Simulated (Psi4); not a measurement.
# Single-point calculation of CH₇BGe (charge −1)

The run: single-point calculation of CH₇BGe, charge −1, multiplicity 2. Method and program: PBE0/def2-SVPD, UKS (Psi4 1.11).

The geometry was optimised with PBE0/def2-SVPD.

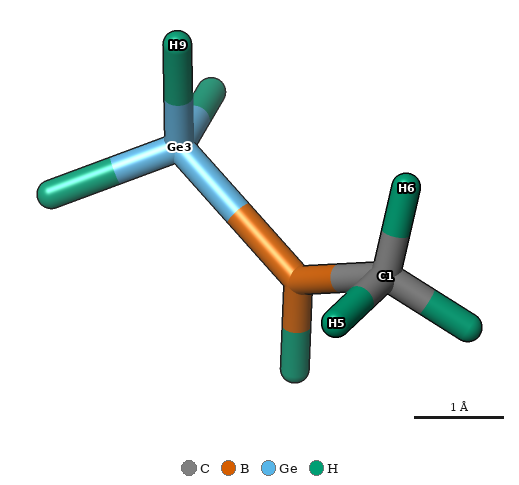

**Figure 1.** The input geometry (stick view, seen at a tilt; atoms are numbered from 1 in the order of the input). Sticks mark near contacts. Bond lengths as drawn: B–C 1.55 Å, B–Ge 2.07 Å, B–H 1.21 Å, C–H 1.10 to 1.11 Å and Ge–H 1.54 to 1.55 Å.

## The input (job.in)
```
memory 1.6 GB

molecule mol {
  -1 2
  C     -1.218533     0.853151    -0.584351
  B     -0.018154    -0.122446    -0.718209
  Ge     1.113121    -0.785845     0.882633
  H     -1.982501     0.754228    -1.369564
  H     -0.742998     1.842582    -0.764009
  H     -1.689456     0.918608     0.406055
  H      0.326800    -0.482851    -1.821468
  H      0.931044    -2.311612     1.043793
  H      0.731673    -0.137862     2.229927
  H      2.621530    -0.550947     0.659200
  symmetry c1
}

set {
  basis def2-SVPD
  reference uks
}

energy('pbe0')
print_variables()
```

Hardware: 1 thread of Intel Xeon (Granite Rapids), 64 GiB of memory available, shared host.

Launch command:
```bash
psi4 job.in job.out -n 1
```

## Log
```
Psi4 1.11 release

   => Loading Basis Set <=

    Name: DEF2-SVPD
    Role: ORBITAL
    Keyword: BASIS

         ---------------------------------------------------------
                                   SCF
                              UKS Reference
                        1 Threads,   1525 MiB Core
         ---------------------------------------------------------

  ==> Geometry <==

    Molecular point group: c1
    Full point group: C1

    Geometry (in Angstrom), charge = -1, multiplicity = 2:

       Center              X                  Y                   Z               Mass
    ------------   -----------------  -----------------  -----------------  -----------------
         C           -1.869188524475     1.325991329293    -1.072045273205    12.000000000000
         B           -0.668809524475     0.350394329293    -1.205903273205    11.009305360000
         GE           0.462465475525    -0.313004670707     0.394938726795    73.921177761000
         H           -2.633156524475     1.227068329293    -1.857258273205     1.007825032230
         H           -1.393653524475     2.315422329293    -1.251703273205     1.007825032230
         H           -2.340111524475     1.391448329293    -0.081639273205     1.007825032230
         H           -0.323855524475    -0.010010670707    -2.309162273205     1.007825032230
         H            0.280388475525    -1.838771670707     0.556098726795     1.007825032230
         H            0.081017475525     0.334978329293     1.742232726795     1.007825032230
         H            1.970874475525    -0.078106670707     0.171505726795     1.007825032230

  Running in c1 symmetry.

  Rotational constants: A =      0.90832  B =      0.10246  C =      0.09694 [cm^-1]
  Rotational constants: A =  27230.77422  B =   3071.69727  C =   2906.24010 [MHz]
  Nuclear repulsion =  160.034879789861066

  Charge       = -1
  Multiplicity = 2
  Electrons    = 51
  Nalpha       = 26
  Nbeta        = 25

  ==> Algorithm <==

  SCF Algorithm Type is DF.
  DIIS enabled.
  MOM disabled.
  Fractional occupation disabled.
  Guess Type is SAD.
  Energy threshold   = 1.00e-06
  Density threshold  = 1.00e-06
  Integral threshold = 1.00e-12

  ==> Primary Basis <==

  Basis Set: DEF2-SVPD
    Blend: DEF2-SVPD
    Number of shells: 58
    Number of basis functions: 134
    Number of Cartesian functions: 142
    Spherical Harmonics?: true
    Max angular momentum: 2

  ==> DFT Potential <==

   => LibXC <=

    Version 7.1.2

   => Composite Functional: PBE0 <=

    PBE0 Hyb-GGA Exchange-Correlation Functional

    Deriv               =              1
    GGA                 =           TRUE
    Meta                =          FALSE

    Exchange Hybrid     =           TRUE
    MP2 Hybrid          =          FALSE

   => Exchange Functionals <=

    0.7500   Perdew, Burke & Ernzerhof

   => Exact (HF) Exchange <=

    0.2500               HF

   => Correlation Functionals <=

    1.0000   Perdew, Burke & Ernzerhof

   => LibXC Density Thresholds  <==

    XC_HYB_GGA_XC_PBEH:  1.00E-15

   => Molecular Quadrature <=

    Radial Scheme          =       TREUTLER
    Pruning Scheme         =           NONE
    Nuclear Scheme         =       TREUTLER

    Blocking Scheme        =         OCTREE
    BS radius alpha        =              1
    Pruning alpha          =              1
    Radial Points          =             75
    Spherical Points       =            302
    Total Points           =         217141
    Total Blocks           =           1669
    Max Points             =            256
    Max Functions          =            132
    Weights Tolerance      =       1.00E-15

   => Loading Basis Set <=

    Name: (DEF2-SVPD AUX)
    Role: JKFIT
    Keyword: DF_BASIS_SCF

  ==> Integral Setup <==

  DFHelper Memory: AOs need 0.078 GiB; user supplied 0.428 GiB.
  SCF_SUBTYPE=INCORE selected. In-core MEM_DF algorithm will be used.
  Using in-core AOs.

  ==> MemDFJK: Density-Fitted J/K Matrices <==

    J tasked:                   Yes
    K tasked:                   Yes
    wK tasked:                   No
    Memory [MiB]:               438
    Algorithm:                 Core
    Schwarz Cutoff:           1E-12
    Mask sparsity (%):       1.2586
    Fitting Condition:        1E-10

   => Auxiliary Basis Set <=

  Basis Set: (DEF2-SVPD AUX)
    Blend: DEF2-UNIVERSAL-JKFIT
    Number of shells: 152
    Number of basis functions: 542
    Number of Cartesian functions: 689
    Spherical Harmonics?: true
    Max angular momentum: 5

  Cached 100.0% of DFT collocation blocks in 0.689 [GiB].

  Minimum eigenvalue in the overlap matrix is 2.9565207247E-04.
  Reciprocal condition number of the overlap matrix is 3.2710527959E-05.
    Using symmetric orthogonalization.

  ==> Pre-Iterations <==

  SCF Guess: Superposition of Atomic Densities via on-the-fly atomic UHF (no occupation information).

   -------------------------
    Irrep   Nso     Nmo
   -------------------------
     A        134     134
   -------------------------
    Total     134     134
   -------------------------

  ==> Iterations <==

                           Total Energy        Delta E     RMS |[F,P]|

   @DF-UKS iter SAD: -2139.79364533065882   -2.13979e+03   0.00000e+00
   @DF-UKS iter   1: -2141.62715209140333   -1.83351e+00   1.91399e-02 DIIS/ADIIS
   @DF-UKS iter   2: -2131.19992209627708    1.04272e+01   6.07348e-02 DIIS/ADIIS
   @DF-UKS iter   3: -2143.17046305108670   -1.19705e+01   8.62348e-03 DIIS/ADIIS
   @DF-UKS iter   4: -2143.46155152420306   -2.91088e-01   1.37234e-03 DIIS/ADIIS
   @DF-UKS iter   5: -2143.47786360631881   -1.63121e-02   5.05399e-04 DIIS/ADIIS
   @DF-UKS iter   6: -2143.48018040111856   -2.31679e-03   1.10922e-04 DIIS/ADIIS
   @DF-UKS iter   7: -2143.48035022960494   -1.69828e-04   2.50256e-05 DIIS
   @DF-UKS iter   8: -2143.48035748838583   -7.25878e-06   4.45264e-06 DIIS
   @DF-UKS iter   9: -2143.48035789011828   -4.01732e-07   1.54380e-06 DIIS
   @DF-UKS iter  10: -2143.48035794004772   -4.99294e-08   4.74809e-07 DIIS
  Energy and wave function converged.

  ==> Post-Iterations <==

   Electrons on quadrature grid:
      Nalpha   =   25.9999860618 ; deviation = -1.394e-05
      Nbeta    =   24.9999901334 ; deviation = -9.867e-06
      Ntotal   =   50.9999761951 ; deviation = -2.380e-05

   @Spin Contamination Metric:   4.841375580E-03
   @S^2 Expected:                7.500000000E-01
   @S^2 Observed:                7.548413756E-01
   @S   Expected:                5.000000000E-01
   @S   Observed:                5.000000000E-01

    Orbital Energies [Eh]
    ---------------------

    Alpha Occupied:

       1A   -398.844541     2A    -49.685720     3A    -44.180243
       4A    -44.180052     5A    -44.179188     6A    -10.026673
       7A     -6.541265     8A     -6.067369     9A     -4.225352
      10A     -4.224685    11A     -4.221469    12A     -1.021864
      13A     -1.021814    14A     -1.017669    15A     -1.017512
      16A     -1.016942    17A     -0.521268    18A     -0.374504
      19A     -0.262855    20A     -0.233168    21A     -0.221103
      22A     -0.167614    23A     -0.161425    24A     -0.126713
      25A     -0.075248    26A      0.065439

    Alpha Virtual:

      27A      0.156155    28A      0.173054    29A      0.199142
      30A      0.213485    31A      0.217474    32A      0.222453
      33A      0.247535    34A      0.251785    35A      0.269074
      36A      0.271574    37A      0.276392    38A      0.301287
      39A      0.302920    40A      0.323118    41A      0.329814
      42A      0.340834    43A      0.360337    44A      0.371646
      45A      0.374928    46A      0.386284    47A      0.389350
      48A      0.398062    49A      0.414397    50A      0.422802
      51A      0.442480    52A      0.452588    53A      0.468422
      54A      0.479137    55A      0.488608    56A      0.502229
      57A      0.505317    58A      0.515837    59A      0.524161
      60A      0.532234    61A      0.549036    62A      0.550336
      63A      0.563049    64A      0.564849    65A      0.572504
      66A      0.585109    67A      0.590761    68A      0.596453
      69A      0.607926    70A      0.633992    71A      0.653480
      72A      0.668519    73A      0.683540    74A      0.689278
      75A      0.731453    76A      0.776166    77A      0.804366
      78A      0.819175    79A      0.826316    80A      0.856570
      81A      0.866832    82A      0.874478    83A      0.897039
      84A      0.914422    85A      0.944740    86A      0.956098
      87A      1.025977    88A      1.039454    89A      1.102500
      90A      1.121113    91A      1.155411    92A      1.183231
      93A      1.220312    94A      1.229291    95A      1.241613
      96A      1.276513    97A      1.320777    98A      1.370147
      99A      1.474061   100A      1.555020   101A      1.683155
     102A      1.703430   103A      1.786601   104A      1.795725
     105A      1.820887   106A      1.846161   107A      1.872492
     108A      1.893508   109A      1.921705   110A      1.986546
     111A      2.059059   112A      2.077540   113A      2.098665
     114A      2.117676   115A      2.150696   116A      2.177372
     117A      2.183664   118A      2.237965   119A      2.279918
     120A      2.291196   121A      2.327858   122A      2.454761
     123A      2.626691   124A      2.717063   125A      2.744951
     126A      2.821849   127A      2.859496   128A      2.884068
     129A      2.965039   130A      2.994796   131A      3.001771
     132A      3.029095   133A      3.292291   134A      3.299210

    Beta Occupied:

       1A   -398.844650     2A    -49.685551     3A    -44.180210
       4A    -44.179840     5A    -44.179065     6A    -10.027442
       7A     -6.533063     8A     -6.067280     9A     -4.225360
      10A     -4.224370    11A     -4.221383    12A     -1.021801
      13A     -1.021381    14A     -1.017721    15A     -1.017145
      16A     -1.016737    17A     -0.517584    18A     -0.370257
      19A     -0.247403    20A     -0.229006    21A     -0.210259
      22A     -0.165835    23A     -0.155065    24A     -0.122187
      25A     -0.066874

    Beta Virtual:

      26A      0.160107    27A      0.176890    28A      0.180483
      29A      0.202531    30A      0.217153    31A      0.221698
      32A      0.225081    33A      0.249826    34A      0.257428
      35A      0.271706    36A      0.279753    37A      0.281562
      38A      0.305315    39A      0.307930    40A      0.329078
      41A      0.344293    42A      0.352369    43A      0.369253
      44A      0.375984    45A      0.381551    46A      0.393496
      47A      0.397917    48A      0.401454    49A      0.420379
      50A      0.432619    51A      0.445244    52A      0.455336
      53A      0.474507    54A      0.483558    55A      0.493446
      56A      0.509389    57A      0.510446    58A      0.519296
      59A      0.528458    60A      0.539507    61A      0.553774
      62A      0.557914    63A      0.568663    64A      0.571807
      65A      0.576508    66A      0.592043    67A      0.597365
      68A      0.606528    69A      0.615810    70A      0.639100
      71A      0.657117    72A      0.672012    73A      0.688164
      74A      0.700632    75A      0.734939    76A      0.791030
      77A      0.812676    78A      0.834305    79A      0.840413
      80A      0.866060    81A      0.876721    82A      0.884037
      83A      0.908116    84A      0.919145    85A      0.945816
      86A      0.963573    87A      1.032743    88A      1.044700
      89A      1.106857    90A      1.125158    91A      1.158863
      92A      1.188442    93A      1.225486    94A      1.234897
      95A      1.245574    96A      1.281184    97A      1.326073
      98A      1.380568    99A      1.506654   100A      1.582264
     101A      1.688437   102A      1.747683   103A      1.790789
     104A      1.798795   105A      1.824731   106A      1.851374
     107A      1.877616   108A      1.897738   109A      1.924838
     110A      1.989048   111A      2.062717   112A      2.081082
     113A      2.101474   114A      2.123459   115A      2.158675
     116A      2.180074   117A      2.186199   118A      2.242117
     119A      2.285858   120A      2.293885   121A      2.335055
     122A      2.457109   123A      2.629386   124A      2.719677
     125A      2.748152   126A      2.823429   127A      2.861864
     128A      2.884427   129A      2.966834   130A      2.995028
     131A      3.003717   132A      3.030631   133A      3.295105
     134A      3.299855

    Final Occupation by Irrep:
              A
    DOCC [    25 ]
    SOCC [     1 ]
    NA   [    26 ]
    NB   [    25 ]

  @DF-UKS Final Energy: -2143.48035794004772

   => Energetics <=

    Nuclear Repulsion Energy =            160.0348797898610655
    One-Electron Energy =               -3311.7764124321865893
    Two-Electron Energy =                1076.9485698131998106
    DFT Exchange-Correlation Energy =     -68.6873951109218979
    Empirical Dispersion Energy =           0.0000000000000000
    VV10 Nonlocal Energy =                  0.0000000000000000
    Total Energy =                      -2143.4803579400477247

  UHF NO Occupations:
  HONO-2 :   24  A 1.9997422
  HONO-1 :   25  A 1.9983360
  HONO-0 :   26  A 1.0000000
  LUNO+0 :   27  A 0.0016640
  LUNO+1 :   28  A 0.0002578
  LUNO+2 :   29  A 0.0002496
  LUNO+3 :   30  A 0.0001499

Computation Completed

Properties will be evaluated at   0.000000,   0.000000,   0.000000 [a0]

Properties computed using the SCF density matrix

 Multipole Moments:

 ------------------------------------------------------------------------------------
     Multipole            Electronic (a.u.)      Nuclear  (a.u.)        Total (a.u.)
 ------------------------------------------------------------------------------------

 L = 1.  Multiply by 2.5417464519 to convert [e a0] to [Debye]
 Dipole X            :          8.2713404           -7.7833666            0.4879738
 Dipole Y            :         -5.8486400            5.7330482           -0.1155918
 Dipole Z            :          6.4816463           -5.3926636            1.0889828
 Magnitude           :                                                    1.1989009

 ------------------------------------------------------------------------------------

	total time  =         13 seconds =       0.22 minutes

  Variable Map:
  ----------------------------------------------------------------------------
  "CURRENT ENERGY"              =>   -2143.480357940048
  "CURRENT REFERENCE ENERGY"    =>   -2143.480357940048
  "DD SOLVATION ENERGY"         =>       0.000000000000
  "DFT FUNCTIONAL TOTAL ENERGY" =>   -2143.480357940048
  "DFT TOTAL ENERGY"            =>   -2143.480357940048
  "DFT VV10 ENERGY"             =>       0.000000000000
  "DFT XC ENERGY"               =>     -68.687395110922
  "GRID ELECTRONS ALPHA"        =>      25.999986061754
  "GRID ELECTRONS BETA"         =>      24.999990133356
  "GRID ELECTRONS TOTAL"        =>      50.999976195110
  "NUCLEAR REPULSION ENERGY"    =>     160.034879789861
  "ONE-ELECTRON ENERGY"         =>   -3311.776412432187
  "PCM POLARIZATION ENERGY"     =>       0.000000000000
  "PE ENERGY"                   =>       0.000000000000
  "SCF ITERATION ENERGY"        =>   -2143.480357940048
  "SCF ITERATIONS"              =>      10.000000000000
  "SCF TOTAL ENERGY"            =>   -2143.480357940048
  "TWO-ELECTRON ENERGY"         =>    1076.948569813200
  "XC GRID RADIAL POINTS"       =>      75.000000000000
  "XC GRID SPHERICAL POINTS"    =>     302.000000000000
  "XC GRID TOTAL POINTS"        =>  217141.000000000000

  Array Variable Map:
  ----------------------------------------------------------------------------
  "CURRENT DIPOLE"              =>       0.487973849911 ... 1.088982764743 1 by 3
  "SCF DIPOLE"                  =>       0.487973849911 ... 1.088982764743 1 by 3
  "SCF TOTAL ENERGIES"          =>   -2139.793645330659 ... -2143.480357940048 1 by 11

    Psi4 run time: 0:00:12.24
```

## Summary

| quantity | value |
| --- | --- |
| outcome | converged |
| total energy | −2143.480358 hartree |
| basis functions | 134 |
| ⟨S²⟩ | 0.755 |
| wall time | 13 s |
| peak memory | 1 GiB |

## Remarks

Further notes kept with the run: unbound anion.
